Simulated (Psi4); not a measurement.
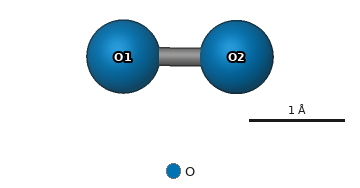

Figure 1. The starting structure (ball-and-stick view, seen on its broad side; atoms are numbered from 1 in the order of the input). Bond lengths as drawn: O–O 1.19 Å.

**O2: geometry relaxation (part 1 of 4)**

The run: geometry relaxation of O2, multiplicity 3. Method and program: M06-L/6-311+G**, UKS (Psi4 1.11).

The geometry comes from this level: PBE0-D4/def2-TZVP.

Input file (o2.inp)
```
memory 1.6 GB

molecule mol {
  0 3
  O      0.96290995    -0.31152135     0.49595862
  O     -0.96290995     0.31152135    -0.49595862
  units bohr
  symmetry c1
}

set reference uks
set puream true
set scf_type pk
set dft_radial_points 99
set dft_spherical_points 590
set g_convergence gau_tight
set geom_maxiter 50
set maxiter 100

e_tot, wfn = optimize('m06-l/6-311+G**', return_wfn=True)
```

Run on 1 thread of Intel Xeon (Sapphire Rapids), 16 GiB of memory available, shared host.

Launched with:
```bash
psi4 -i o2.inp -o o2.out -n 1
```

What the program printed
```
Psi4 1.11 release

gradient() will perform analytic gradient computation.

   => Loading Basis Set <=

    Name: 6-311+G**
    Role: ORBITAL
    Keyword: BASIS

         ---------------------------------------------------------
                                   SCF
                              UKS Reference
                        1 Threads,   1525 MiB Core
         ---------------------------------------------------------

  ==> Geometry <==

    Molecular point group: c1
    Full point group: D_inf_h

    Geometry (in Bohr), charge = 0, multiplicity = 3:

       Center              X                  Y                   Z               Mass
    ------------   -----------------  -----------------  -----------------  -----------------
         O            1.127038631133    -0.000000000000     0.000000000000    15.994914619570
         O           -1.127038631133     0.000000000000    -0.000000000000    15.994914619570

  Running in c1 symmetry.

  Rotational constants: A = ************  B =      1.48151  C =      1.48151 [cm^-1]
  Rotational constants: A = ************  B =  44414.56439  C =  44414.56439 [MHz]
  Nuclear repulsion =   28.392993031497380

  Charge       = 0
  Multiplicity = 3
  Electrons    = 16
  Nalpha       = 9
  Nbeta        = 7

  ==> Algorithm <==

  SCF Algorithm Type is PK.
  DIIS enabled.
  MOM disabled.
  Fractional occupation disabled.
  Guess Type is SAD.
  Energy threshold   = 1.00e-08
  Density threshold  = 1.00e-08
  Integral threshold = 1.00e-12

  ==> Primary Basis <==

  Basis Set: 6-311+G**
    Blend: 6-311+G**
    Number of shells: 20
    Number of basis functions: 44
    Number of Cartesian functions: 46
    Spherical Harmonics?: true
    Max angular momentum: 2

  ==> DFT Potential <==

   => LibXC <=

    Version 7.1.2

   => Composite Functional: M06-L <=

    M06-L Meta-GGA XC Functional

    Deriv               =              1
    GGA                 =           TRUE
    Meta                =           TRUE

    Exchange Hybrid     =          FALSE
    MP2 Hybrid          =          FALSE

   => Exchange Functionals <=

    1.0000   XC_MGGA_X_M06_L

   => Correlation Functionals <=

    1.0000   XC_MGGA_C_M06_L

   => LibXC Density Thresholds  <==

    XC_MGGA_C_M06_L:  1.00E-12
    XC_MGGA_X_M06_L:  1.00E-15

   => Molecular Quadrature <=

    Radial Scheme          =       TREUTLER
    Pruning Scheme         =           NONE
    Nuclear Scheme         =       TREUTLER

    Blocking Scheme        =         OCTREE
    BS radius alpha        =              1
    Pruning alpha          =              1
    Radial Points          =             99
    Spherical Points       =            590
    Total Points           =         114118
    Total Blocks           =            908
    Max Points             =            256
    Max Functions          =             44
    Weights Tolerance      =       1.00E-15

  ==> Integral Setup <==

  Using in-core PK algorithm.
   Calculation information:
      Number of atoms:                   2
      Number of AO shells:              20
      Number of primitives:             38
      Number of atomic orbitals:        46
      Number of basis functions:        44

      Integral cutoff                 1.00e-12
      Number of threads:                 1

  Performing in-core PK
  Using 981090 doubles for integral storage.
  We computed 22148 shell quartets total.
  Whereas there are 22155 unique shell quartets.

  ==> DiskJK: Disk-Based J/K Matrices <==

    J tasked:                  Yes
    K tasked:                   No
    wK tasked:                  No
    Memory [MiB]:              805
    Schwarz Cutoff:          1E-12

  Cached 100.0% of DFT collocation blocks in 0.331 [GiB].

  Minimum eigenvalue in the overlap matrix is 7.4732393162E-04.
  Reciprocal condition number of the overlap matrix is 1.6848375450E-04.
    Using symmetric orthogonalization.

  ==> Pre-Iterations <==

  SCF Guess: Superposition of Atomic Densities via on-the-fly atomic UHF (no occupation information).

   -------------------------
    Irrep   Nso     Nmo
   -------------------------
     A         44      44
   -------------------------
    Total      44      44
   -------------------------

  ==> Iterations <==

                        Total Energy        Delta E     RMS |[F,P]|

   @UKS iter SAD:  -150.03926881567631   -1.50039e+02   0.00000e+00
   @UKS iter   1:  -150.32830719058171   -2.89038e-01   5.61269e-03 DIIS/ADIIS
   @UKS iter   2:  -150.33843483295425   -1.01276e-02   4.36303e-03 DIIS/ADIIS
   @UKS iter   3:  -150.35077211390009   -1.23373e-02   5.74535e-04 DIIS/ADIIS
   @UKS iter   4:  -150.35100902943216   -2.36916e-04   1.29971e-04 DIIS/ADIIS
   @UKS iter   5:  -150.35102133904928   -1.23096e-05   8.98439e-06 DIIS
   @UKS iter   6:  -150.35102141156403   -7.25148e-08   1.84123e-06 DIIS
   @UKS iter   7:  -150.35102141391820   -2.35417e-09   7.01744e-08 DIIS
   @UKS iter   8:  -150.35102141392193   -3.72324e-12   5.21711e-09 DIIS
  Energy and wave function converged.

  ==> Post-Iterations <==

   Electrons on quadrature grid:
      Nalpha   =    9.0000000034 ; deviation = 3.372e-09
      Nbeta    =    7.0000000072 ; deviation = 7.234e-09
      Ntotal   =   16.0000000106 ; deviation = 1.061e-08

   @Spin Contamination Metric:   9.214480351E-03
   @S^2 Expected:                2.000000000E+00
   @S^2 Observed:                2.009214480E+00
   @S   Expected:                1.000000000E+00
   @S   Observed:                1.000000000E+00

    Orbital Energies [Eh]
    ---------------------

    Alpha Occupied:

       1A    -19.130289     2A    -19.130201     3A     -1.299635
       4A     -0.815113     5A     -0.530247     6A     -0.530247
       7A     -0.527277     8A     -0.265502     9A     -0.265502

    Alpha Virtual:

      10A      0.083782    11A      0.091291    12A      0.129202
      13A      0.129202    14A      0.195358    15A      0.197175
      16A      0.197175    17A      0.221392    18A      0.337307
      19A      0.894942    20A      0.894942    21A      0.910308
      22A      0.929935    23A      0.960790    24A      0.960790
      25A      1.162637    26A      1.467463    27A      2.204712
      28A      2.204712    29A      2.513421    30A      2.513430
      31A      2.800064    32A      2.800077    33A      2.883487
      34A      3.450813    35A      3.450813    36A      3.901367
      37A      4.772102    38A      4.772102    39A      4.904665
      40A      5.028323    41A      5.028323    42A      6.248869
      43A     49.892147    44A     50.035228

    Beta Occupied:

       1A    -19.100117     2A    -19.100030     3A     -1.232452
       4A     -0.726874     5A     -0.475537     6A     -0.442763
       7A     -0.442763

    Beta Virtual:

       8A     -0.154846     9A     -0.154846    10A      0.098540
      11A      0.101011    12A      0.140971    13A      0.140971
      14A      0.197094    15A      0.221983    16A      0.221983
      17A      0.272660    18A      0.344772    19A      0.931837
      20A      0.936383    21A      0.936383    22A      0.946649
      23A      1.020597    24A      1.020597    25A      1.211269
      26A      1.520139    27A      2.254066    28A      2.254066
      29A      2.627815    30A      2.627820    31A      2.924760
      32A      2.924765    33A      2.960695    34A      3.532133
      35A      3.532133    36A      3.936964    37A      4.885797
      38A      4.885797    39A      4.915339    40A      5.149723
      41A      5.149723    42A      6.300045    43A     49.885289
      44A     50.028767

    Final Occupation by Irrep:
              A
    DOCC [     7 ]
    SOCC [     2 ]
    NA   [     9 ]
    NB   [     7 ]

  @UKS Final Energy:  -150.35102141392193

   => Energetics <=

    Nuclear Repulsion Energy =             28.3929930314973795
    One-Electron Energy =                -262.4480300604766967
    Two-Electron Energy =                 100.7483404395367188
    DFT Exchange-Correlation Energy =     -17.0443248244793324
    Empirical Dispersion Energy =           0.0000000000000000
    VV10 Nonlocal Energy =                  0.0000000000000000
    Total Energy =                       -150.3510214139219272

  UHF NO Occupations:
  HONO-2 :    7  A 1.9983881
  HONO-1 :    8  A 1.0000000
  HONO-0 :    9  A 1.0000000
  LUNO+0 :   10  A 0.0016119
  LUNO+1 :   11  A 0.0016119
  LUNO+2 :   12  A 0.0007390
  LUNO+3 :   13  A 0.0005372

Computation Completed

Properties will be evaluated at   0.000000,   0.000000,   0.000000 [a0]

Properties computed using the SCF density matrix

 Multipole Moments:

 ------------------------------------------------------------------------------------
     Multipole            Electronic (a.u.)      Nuclear  (a.u.)        Total (a.u.)
 ------------------------------------------------------------------------------------

 L = 1.  Multiply by 2.5417464519 to convert [e a0] to [Debye]
 Dipole X            :          0.0000000            0.0000000            0.0000000
 Dipole Y            :          0.0000000            0.0000000            0.0000000
 Dipole Z            :          0.0000000            0.0000000            0.0000000
 Magnitude           :                                                    0.0000000

 ------------------------------------------------------------------------------------

	total time  =          7 seconds =       0.12 minutes

         ------------------------------------------------------------
                                   SCF GRAD
         ------------------------------------------------------------

  ==> Geometry <==

    Molecular point group: c1
    Full point group: D_inf_h

    Geometry (in Bohr), charge = 0, multiplicity = 3:

       Center              X                  Y                   Z               Mass
    ------------   -----------------  -----------------  -----------------  -----------------
         O            1.127038631133    -0.000000000000     0.000000000000    15.994914619570
         O           -1.127038631133     0.000000000000    -0.000000000000    15.994914619570

  Nuclear repulsion =   28.392993031497380

  ==> Basis Set <==

  Basis Set: 6-311+G**
    Blend: 6-311+G**
    Number of shells: 20
    Number of basis functions: 44
    Number of Cartesian functions: 46
    Spherical Harmonics?: true
    Max angular momentum: 2

  ==> DirectJKGrad: Integral-Direct SCF Gradients <==

    Gradient:                    1
    J tasked:                  Yes
    K tasked:                   No
    wK tasked:                  No
    Integrals threads:           1
    Schwarz Cutoff:          1E-12

   => Molecular Quadrature <=

    Radial Scheme          =       TREUTLER
    Pruning Scheme         =           NONE
    Nuclear Scheme         =       TREUTLER

    Blocking Scheme        =         OCTREE
    BS radius alpha        =              1
    Pruning alpha          =              1
    Radial Points          =             99
    Spherical Points       =            590
    Total Points           =         114118
    Total Blocks           =            908
    Max Points             =            256
    Max Functions          =             44
    Weights Tolerance      =       1.00E-15

  -Total Gradient:
     Atom            X                  Y                   Z
    ------   -----------------  -----------------  -----------------
       1       -0.023817562635     0.000000000000    -0.000000000000
       2        0.023817562635    -0.000000000000    -0.000000000000

	total time  =          1 seconds =       0.02 minutes

    			-----------------------------------------

    			 OPTKING 3.0: for geometry optimizations

    			        with contributions from

    			-----------------------------------------

	                            ===> Fragment 1 <==

	 Z (Atomic Numbers)          Masses                          Geom
	       8.000000            15.994915          1.12703863 -0.00000000  0.00000000
	       8.000000            15.994915         -1.12703863  0.00000000 -0.00000000

	 - Coordinate -           - BOHR/RAD -       - ANG/DEG -
	 R(1,2)           =         2.254077           1.192806

	        --- Internal Coordinate Step in ANG or DEG, aJ/ANG or AJ/DEG ---
	-------------------------------------------------------------------------------
	           Coordinate      Previous         Force          Change          New
	           ----------      --------        ------          ------        ------
	               R(1,2)       1.19281        0.19623        0.01161       1.20441
	-------------------------------------------------------------------------------

	                                 ==> Convergence Check <==

	Measures of convergence in internal coordinates in au.

	Criteria marked as inactive (o), active & met (*), and active & unmet ( ).

	----------------------------------------------------------------------------------------------~
	   Step    Total Energy     Delta E     Max Force     RMS Force      Max Disp      RMS Disp   ~
	----------------------------------------------------------------------------------------------~
	  Convergence Criteria              o    1.50e-05 *    1.00e-05 *    6.00e-05 *    4.00e-05 *~
	----------------------------------------------------------------------------------------------~
	     1    -150.35102141   -1.50e+02 o    2.38e-02      2.38e-02      2.19e-02      2.19e-02    ~
	----------------------------------------------------------------------------------------------

Next Geometry in Ang
	Fragment 1 (Ang)

	    O   0.6022073270  -0.0000000000   0.0000000000
	    O  -0.6022073270   0.0000000000  -0.0000000000

    Structure for next step:
    Molecular point group: c1
    Full point group: D_inf_h

    Geometry (in Bohr), charge = 0, multiplicity = 3:

    O            1.138006918749    -0.000000000000     0.000000000000
    O           -1.138006918749     0.000000000000    -0.000000000000

gradient() will perform analytic gradient computation.

  ==> Geometry <==

    Molecular point group: c1
    Full point group: D_inf_h

    Geometry (in Bohr), charge = 0, multiplicity = 3:

       Center              X                  Y                   Z               Mass
    ------------   -----------------  -----------------  -----------------  -----------------
         O            1.138006918749    -0.000000000000     0.000000000000    15.994914619570
         O           -1.138006918749     0.000000000000    -0.000000000000    15.994914619570

  Running in c1 symmetry.

  Rotational constants: A = ************  B =      1.45309  C =      1.45309 [cm^-1]
  Rotational constants: A = ************  B =  43562.54129  C =  43562.54129 [MHz]
  Nuclear repulsion =   28.119336950229371

  Charge       = 0
  Multiplicity = 3
  Electrons    = 16
  Nalpha       = 9
  Nbeta        = 7

  ==> Algorithm <==

  SCF Algorithm Type is PK.
  DIIS enabled.
  MOM disabled.
  Fractional occupation disabled.
  Guess Type is READ.
  Energy threshold   = 1.00e-08
  Density threshold  = 1.00e-08
  Integral threshold = 1.00e-12

   => Loading Basis Set <=

    Name: 6-311+G**
    Role: ORBITAL
    Keyword: BASIS

  Reading orbitals from file scr/output.180.npy, no projection.

  ==> DiskJK: Disk-Based J/K Matrices <==

    J tasked:                  Yes
    K tasked:                   No
    wK tasked:                  No
    Memory [MiB]:              805
    Schwarz Cutoff:          1E-12

  Cached 100.0% of DFT collocation blocks in 0.331 [GiB].

  Minimum eigenvalue in the overlap matrix is 7.8904218315E-04.
  Reciprocal condition number of the overlap matrix is 1.7826770875E-04.
    Using symmetric orthogonalization.

  ==> Pre-Iterations <==

  SCF Guess: Orbitals guess was supplied from a previous computation.
```

Time and hardware: the Psi4 run behind this (2 atoms in its input) took 28 s (wall time) on one thread of Intel Xeon Platinum 8488C (Sapphire Rapids). The machine was shared with other jobs.
